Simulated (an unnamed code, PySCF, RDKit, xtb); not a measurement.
# CH5Be−: a search for the lowest isomer, part 2 of 2

Only the formula CH5Be− is given (charge -1). Aim: find the structure of lowest free energy at 298.15 K, then its properties.

xtb, the unnamed code and PySCF; isolated molecules. The steps go on from the part before.

## Step 12: Density, orbitals and dipole (PBE0/def2-TZVPD)

input.yaml

```yaml
crystal:
  periodic: [false, false, false]
  atoms:
    - {symbol: C, position_ang: [-2.479815, 3.645091, 0.583548]}
    - {symbol: Be, position_ang: [-1.561086, 2.174485, 0.190371]}
    - {symbol: H, position_ang: [-1.223901, 1.878479, -1.170278]}
    - {symbol: H, position_ang: [-1.104343, 1.309016, 1.236652]}
    - {symbol: H, position_ang: [-3.151628, 3.996235, -0.213344]}
    - {symbol: H, position_ang: [-1.752088, 4.461270, 0.740945]}
    - {symbol: H, position_ang: [-3.066562, 3.587583, 1.512061]}
basis:
  gaussian: {orbitals: def2-TZVPD}
total_charge: -1
hamiltonian: {xc: {name: PBE0}}
output: {forces: true, orbitals: {seedname: orbitals}}
```

Command:

```sh
dft run input.yaml --threads 2 --pin off --max-ram 4350MiB --events-out events.jsonl --progress --plain --runs-dir runs
```

The program printed, shortened:

```text
Warning: RAYON_NUM_THREADS=2 ignored (pool sized by the plan → 2); use --threads N
Functional definition: PBE0
  name "PBE0"
[...]
586 factors; their error is unknown
[...]
mean field -1518.00713306 eV, -55.7857331976 hartree, gradient 1.3e-5 eV, S^2 0.000000; 0 other end points of the search recorded, 0 dependent functions left out
[...]
reference -1518.00717850 eV, -55.7857348678 hartree; 8, 8 occupied and 96, 96 virtual orbitals, 586 factors
Total energy: -1518.00717850 eV, -55.7857348678 hartree
Atom 0 at    -2.479815     3.645091     0.583548 Å, force    -0.006189     0.010485     0.004071 eV/Å
Atom 1 at    -1.561086     2.174485     0.190371 Å, force     0.004387    -0.001273    -0.002636 eV/Å
Atom 2 at    -1.223901     1.878479    -1.170278 Å, force     0.003673    -0.006613    -0.010188 eV/Å
Atom 3 at    -1.104343     1.309016     1.236652 Å, force     0.004291    -0.010278     0.006771 eV/Å
Atom 4 at    -3.151628     3.996235    -0.213344 Å, force    -0.001001     0.002430     0.001702 eV/Å
Atom 5 at    -1.752088     4.461270     0.740945 Å, force    -0.004106     0.001306     0.000776 eV/Å
Atom 6 at    -3.066562     3.587583     1.512061 Å, force    -0.001055     0.003943    -0.000496 eV/Å
Dipole moment:    -0.527477     0.825580     0.221562 e Å
```

Run time: 0.93 s. Hardware: 2 threads of Arm Neoverse V2, shared host.

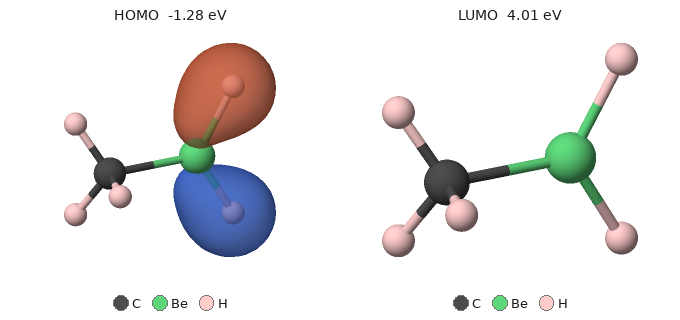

Frontier orbitals of this run, surfaces at ±0.2 Å^-3/2.

## Step 13: Frequencies after a tight-binding relaxation (GFN2-xTB)

start.xyz

```xyz
7
c535a
C     -2.479815     3.645091     0.583548
Be    -1.561086     2.174485     0.190371
H     -1.223901     1.878479    -1.170278
H     -1.104343     1.309016     1.236652
H     -3.151628     3.996235    -0.213344
H     -1.752088     4.461270     0.740945
H     -3.066562     3.587583     1.512061
```

Command:

```sh
xtb start.xyz --gfn 2 --ohess tight --chrg -1
```

The program printed, shortened:

```text
* xtb version 6.7.1
[...]
          :  # basis functions                  13          :
[...]
          :  # electrons                        12          :
[...]
          :  Hamiltonian                  GFN2-xTB          :
[...]
          :  net charge                         -1          :
          :  unpaired electrons                  0          :
[...]
   *** convergence criteria satisfied after 12 iterations ***
[...]
   *** GEOMETRY OPTIMIZATION CONVERGED AFTER 9 ITERATIONS ***
[...]
   *** convergence criteria satisfied after 3 iterations ***
[...]
         ::                     SUMMARY                     ::
         :::::::::::::::::::::::::::::::::::::::::::::::::::::
         :: total energy              -5.550612624417 Eh    ::
         :: gradient norm              0.000031252271 Eh/a0 ::
         :: HOMO-LUMO gap              5.959494277694 eV    ::
         ::.................................................::
         :: SCC energy                -5.611379366608 Eh    ::
         :: -> isotropic ES            0.080829932838 Eh    ::
         :: -> anisotropic ES          0.019058438179 Eh    ::
         :: -> anisotropic XC         -0.003861673268 Eh    ::
         :: -> dispersion             -0.006294245762 Eh    ::
         :: repulsion energy           0.060766742191 Eh    ::
         :: add. restraining           0.000000000000 Eh    ::
         :: total charge              -1.000000000000 e     ::
         :::::::::::::::::::::::::::::::::::::::::::::::::::::
[...]
         6        2.0000           -0.1233509              -3.3565 (HOMO)
         7                          0.0956564               2.6029 (LUMO)
[...]
     #   Z          covCN         q      C6AA      α(0)
     1   6          3.597    -0.262    26.574     7.461
     2   4          2.554     0.531    13.398     8.450
     3   1          0.864    -0.477    98.758    15.565
     4   1          0.864    -0.477    98.758    15.565
     5   1          0.923    -0.103     5.659     3.720
     6   1          0.923    -0.109     5.890     3.796
     7   1          0.923    -0.103     5.659     3.720
[...]
          | TOTAL ENERGY               -5.550612624417 Eh   |
          | TOTAL ENTHALPY             -5.499330240571 Eh   |
          | TOTAL FREE ENERGY          -5.529372662944 Eh   |
          | GRADIENT NORM               0.000031257086 Eh/α |
[...]
```

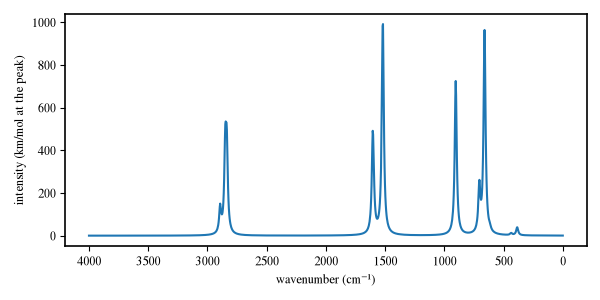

Harmonic infrared spectrum, unscaled, lines broadened by 10 cm⁻¹.

## Step 14: Electronic excitations (TD-CAM-B3LYP/def2-SVPD)

An in-house driver calls PySCF's response routines at TD-CAM-B3LYP/def2-SVPD; it has no typed input.

The program printed:

```text
coarse grid: 5248 points
cycle   1  E = -55.7085195113  dE = -2.128e-01  |g| = 3.991e-01  |ddm| = 2.578e+00
cycle   2  E = -55.7340915237  dE = -2.557e-02  |g| = 3.605e-01  |ddm| = 1.593e+00
cycle   3  E = -55.7710289624  dE = -3.694e-02  |g| = 2.932e-02  |ddm| = 8.034e-01
cycle   4  E = -55.7713551534  dE = -3.262e-04  |g| = 7.000e-03  |ddm| = 6.433e-02
cycle   5  E = -55.7713798743  dE = -2.472e-05  |g| = 1.132e-03  |ddm| = 2.300e-02
cycle   6  E = -55.7713805737  dE = -6.993e-07  |g| = 1.352e-04  |ddm| = 5.143e-03
final grid: 49096 points
cycle   7  E = -55.7742487601  dE = -1.367e-05  |g| = 1.359e-03  |ddm| = 2.748e-02
cycle   8  E = -55.7742489628  dE = -2.027e-07  |g| = 1.154e-03  |ddm| = 5.825e-03
cycle   9  E = -55.7742493144  dE = -3.516e-07  |g| = 1.216e-04  |ddm| = 1.792e-03
cycle  10  E = -55.7742493192  dE = -4.773e-09  |g| = 2.327e-05  |ddm| = 2.958e-04
cycle  11  E = -55.7742493195  dE = -2.703e-10  |g| = 4.271e-06  |ddm| = 5.885e-05
converged SCF energy = -55.7742493195

Static polarisability (au): isotropic 49.586, principal 43.027 49.511 56.221

Singlet excitations
state   eV       nm        f      main configurations
  1   4.5011    275.5   0.00000   H->L 0.90, H->L+4 0.10
  2   4.8263    256.9   0.02479   H-1->L 0.89, H-1->L+4 0.09
  3   5.0095    247.5   0.00159   H->L+1 0.98
  4   5.2083    238.1   0.16179   H-1->L+1 0.87
  5   5.3202    233.0   0.00035   H->L+2 0.94
  6   5.5289    224.2   0.04477   H-1->L+2 0.98
  7   6.2565    198.2   0.03633   H->L+3 0.88
  8   6.3603    194.9   0.00318   H->L+4 0.81, H->L 0.09

Triplet excitations (Tamm-Dancoff, eV): 4.2656 4.6549 4.9412
```

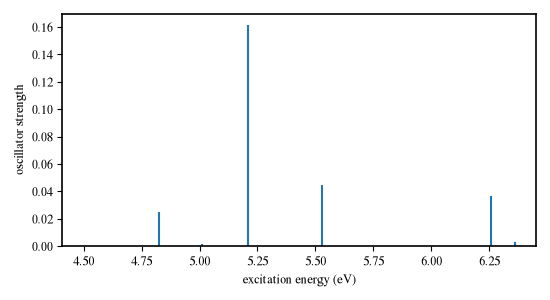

Vertical excitations as sticks.

The roots found:

| excited state | energy (eV) | strength |
| --- | --- | --- |
| 1 | 4.501 | 0.0000 |
| 2 | 4.826 | 0.0248 |
| 3 | 5.010 | 0.0016 |
| 4 | 5.208 | 0.1618 |
| 5 | 5.320 | 0.0003 |
| 6 | 5.529 | 0.0448 |
| 7 | 6.256 | 0.0363 |
| 8 | 6.360 | 0.0032 |

## Step 15: NMR shieldings (GIAO PBE0/pcSseg-1)

An in-house driver calls PySCF's response routines at GIAO PBE0/pcSseg-1; it has no typed input.

The program printed:

```text
coarse grid: 5248 points
cycle   1  E = -55.6780249867  dE = -2.179e-01  |g| = 4.585e-01  |ddm| = 1.943e+00
cycle   2  E = -55.6743727044  dE =  3.652e-03  |g| = 5.177e-01  |ddm| = 1.192e+00
cycle   3  E = -55.7526135727  dE = -7.824e-02  |g| = 4.042e-02  |ddm| = 6.307e-01
cycle   4  E = -55.7531933609  dE = -5.798e-04  |g| = 6.646e-03  |ddm| = 5.955e-02
cycle   5  E = -55.7532092103  dE = -1.585e-05  |g| = 1.149e-03  |ddm| = 1.049e-02
cycle   6  E = -55.7532096619  dE = -4.516e-07  |g| = 5.454e-05  |ddm| = 2.011e-03
final grid: 49096 points
cycle   7  E = -55.7546996047  dE = -1.816e-05  |g| = 3.620e-03  |ddm| = 1.137e-02
cycle   8  E = -55.7546982749  dE =  1.330e-06  |g| = 4.279e-03  |ddm| = 6.348e-03
cycle   9  E = -55.7547030247  dE = -4.750e-06  |g| = 1.421e-04  |ddm| = 3.725e-03
cycle  10  E = -55.7547030325  dE = -7.846e-09  |g| = 3.291e-05  |ddm| = 2.776e-04
cycle  11  E = -55.7547030329  dE = -3.993e-10  |g| = 6.980e-06  |ddm| = 6.762e-05
converged SCF energy = -55.7547030329

GIAO shielding tensors (ppm)
atom      isotropic    diamagn.    paramagn.     s11        s22        s33       span
  0 C      191.302     248.670     -57.368    179.642    184.042    210.222     30.580
  1 Be      82.137     141.591     -59.454     62.989     76.336    107.086     44.097
  2 H       26.202      30.058      -3.856     24.042     26.726     27.837      3.795
  3 H       26.203      29.871      -3.669     24.044     26.724     27.839      3.795
  4 H       32.461      31.029       1.432     29.084     30.248     38.053      8.969
  5 H       33.319      30.835       2.484     29.181     31.749     39.027      9.846
  6 H       32.461      31.159       1.302     29.082     30.248     38.053      8.971
```

Isotropic shieldings, averaged over atoms that the bond graph makes equivalent (absolute, not shifts):

| atoms | shielding (ppm) |
| --- | --- |
| C1 | 191.3 |
| Be2 | 82.1 |
| H3, H4 | 26.20 |
| H5, H6, H7 | 32.75 |

## Step 16: One electron fewer at the same geometry (PBE0/def2-TZVPD)

Changes to input.yaml since step 12:

```diff
@@ -12,4 +12,3 @@
   gaussian: {orbitals: def2-TZVPD}
-total_charge: -1
+magnetization: {spin_polarized: true, initial_magnetization: 1}
 hamiltonian: {xc: {name: PBE0}}
-output: {forces: true, orbitals: {seedname: orbitals}}
```

Command:

```sh
dft run input.yaml --threads 2 --pin off --max-ram 4350MiB --events-out events.jsonl --progress --plain --runs-dir runs
```

The program printed:

```text
Warning: RAYON_NUM_THREADS=2 ignored (pool sized by the plan → 2); use --threads N
Functional definition: PBE0
  name "PBE0"
  parameter a = 0.25
  parameter kappa = 0.804
  parameter beta = 0.06672455060314922
  exchange = (1 - a)*pbe_x(kappa = kappa, mu = beta*pi^2/3) + a*exact_x
  correlation = pbe_c(beta = beta)
586 factors; their error is unknown
mean field evaluation 1: about -1508.3268 eV, gradient 3.6e1 eV
mean field evaluation 2: about -1498.7422 eV, gradient 4.8e1 eV
mean field evaluation 4: about -1514.4625 eV, gradient 2.0e0 eV
mean field evaluation 8: about -1514.4845 eV, gradient 3.6e-2 eV
mean field evaluation 16: about -1514.4053 eV, gradient 3.4e0 eV
mean field evaluation 32: about -1514.0658 eV, gradient 7.4e0 eV
mean field -1514.49394591 eV, -55.6566259512 hartree, gradient 1.1e-5 eV, S^2 0.761726; 2 other end points of the search recorded, 0 dependent functions left out
reference -1514.49398157 eV, -55.6566272620 hartree; 8, 7 occupied and 96, 97 virtual orbitals, 586 factors
Total energy: -1514.49398157 eV, -55.6566272620 hartree
```

Run time: 4.5 s. Hardware: 2 threads of Arm Neoverse V2, shared host.

Difference from the parent: 3.51 eV.

## Step 17: The triplet at the same geometry (PBE0/def2-TZVPD)

Changes to input.yaml since step 16:

```diff
@@ -12,3 +12,4 @@
   gaussian: {orbitals: def2-TZVPD}
-magnetization: {spin_polarized: true, initial_magnetization: 1}
 hamiltonian: {xc: {name: PBE0}}
+magnetization: {spin_polarized: true, initial_magnetization: 2}
+total_charge: -1
```

Command:

```sh
dft run input.yaml --threads 2 --pin off --max-ram 4350MiB --events-out events.jsonl --progress --plain --runs-dir runs
```

The program printed:

```text
Warning: RAYON_NUM_THREADS=2 ignored (pool sized by the plan → 2); use --threads N
Functional definition: PBE0
  name "PBE0"
  parameter a = 0.25
  parameter kappa = 0.804
  parameter beta = 0.06672455060314922
  exchange = (1 - a)*pbe_x(kappa = kappa, mu = beta*pi^2/3) + a*exact_x
  correlation = pbe_c(beta = beta)
586 factors; their error is unknown
mean field evaluation 1: about -1512.5444 eV, gradient 9.8e0 eV
mean field evaluation 2: about -1512.8015 eV, gradient 9.3e0 eV
mean field evaluation 4: about -1513.6510 eV, gradient 8.8e-1 eV
mean field evaluation 8: about -1513.6677 eV, gradient 5.4e-2 eV
mean field evaluation 16: about -1513.6568 eV, gradient 3.0e-3 eV
mean field evaluation 32: about -1513.7656 eV, gradient 4.6e-1 eV
mean field evaluation 64: about -1513.6309 eV, gradient 9.9e-1 eV
mean field -1513.89436203 eV, -55.6345916503 hartree, gradient 3.7e-6 eV, S^2 2.011331; 19 other end points of the search recorded, 0 dependent functions left out
reference -1513.89440010 eV, -55.6345930493 hartree; 9, 7 occupied and 95, 97 virtual orbitals, 586 factors
Total energy: -1513.89440010 eV, -55.6345930493 hartree
```

Wall time 9.6 s (2 threads of Arm Neoverse V2, shared host).

It lies 4.11 eV above the singlet.

## Step 18: Stability of the closed-shell solution (PBE0/def2-SVP)

input.py

```python
from pyscf import gto, dft

mol = gto.Mole()
mol.atom = '''
C   -2.479815   3.645091   0.583548
Be  -1.561086   2.174485   0.190371
H   -1.223901   1.878479  -1.170278
H   -1.104343   1.309016   1.236652
H   -3.151628   3.996235  -0.213344
H   -1.752088   4.461270   0.740945
H   -3.066562   3.587583   1.512061
'''
mol.verbose = 3
mol.basis = 'def2-svp'
mol.charge = -1
mol.max_memory = 3100
mol.build()

mf = dft.RKS(mol)
mf.xc = 'pbe0'
mf = mf.density_fit(auxbasis='def2-universal-jkfit')
mf.grids.level = 3
mf.max_cycle = 100
mf.kernel()
if not mf.converged:
    mf = mf.newton().run(mf.mo_coeff, mf.mo_occ)

etot = mf.e_tot
print('E = %.10f Eh' % etot)
mo_i, mo_e, stable_i, stable_e = mf.stability(internal=True, external=True, return_status=True)
print('stable: internal', stable_i, 'external', stable_e)
```

Command:

```sh
OMP_NUM_THREADS=2 python input.py
```

The program printed:

```text
converged SCF energy = -55.7171639010313
E = -55.7171639010 Eh
<class 'pyscf.df.df_jk.DFRKS'> wavefunction is stable in the internal stability analysis
<class 'pyscf.df.df_jk.DFRKS'> wavefunction is stable in the real -> complex stability analysis
<class 'pyscf.df.df_jk.DFRKS'> wavefunction is stable in the RHF/RKS -> UHF/UKS stability analysis
stable: internal True external True
```

## Step 19: What came out

What follows sums up all 2 parts.

```
                                                               quantity                                                                  value
                                                 lowest structure found                                              [BeH2-][CH3], singlet, Cs
                                                          next finalist                [CH3][Be]1[H][H]1 ‡, triplet, 66.6 kcal/mol higher in G
                              share at equilibrium, among the finalists                                                                100.0 %
                                                                 funnel  1 starts, 1 minima at GFN2-xTB, 2 screening runs, 2 relaxed, 2 ranked
          harmonic wavenumbers, lowest and highest (PBE0-D4/def2-TZVPD)                                                       57 and 3041 cm⁻¹
                                    rotational constants, same geometry                                             2.711, 0.5995, 0.5393 cm⁻¹
                                          HOMO energy (PBE0/def2-TZVPD)                                                               -1.28 eV
                                          LUMO energy (PBE0/def2-TZVPD)                                                                4.01 eV
HOMO–LUMO gap (to an unbound level, set by the basis) (PBE0/def2-TZVPD)                                                                5.30 eV
                             lowest excitation (TD-CAM-B3LYP/def2-SVPD)                                                    4.50 eV (f = 0.000)
                           strongest of the states computed, same level                                                    5.21 eV (f = 0.162)
                    lowest triplet excitation, same level, Tamm-Dancoff                                                                4.27 eV
                                             vertical detachment energy                                                                3.51 eV
                                          vertical triplet less singlet                                                               +4.11 eV
```

In words: The search ends on `[BeH2-][CH3]`. Among the finalists first place is clear (66.6 kcal/mol); structures outside the list aren't covered. PBE0-D4/def2-TZVPD, HF/def2-TZVPPD and MP2/def2-TZVPPD already put its bonding pattern lowest among the structures in one piece. In an anion, excitations above the detachment energy lie in the continuum and hang on the basis, so they needn't be bound states. Lowest found is not proven lowest: the search is finite, and each finalist counts with one conformer. Patterns outside the rules of the enumeration were met only by chance.

‡ marks the bonded skeleton alone, with all bonds drawn single: no Lewis structure was assigned that passes a check against the bond lengths.
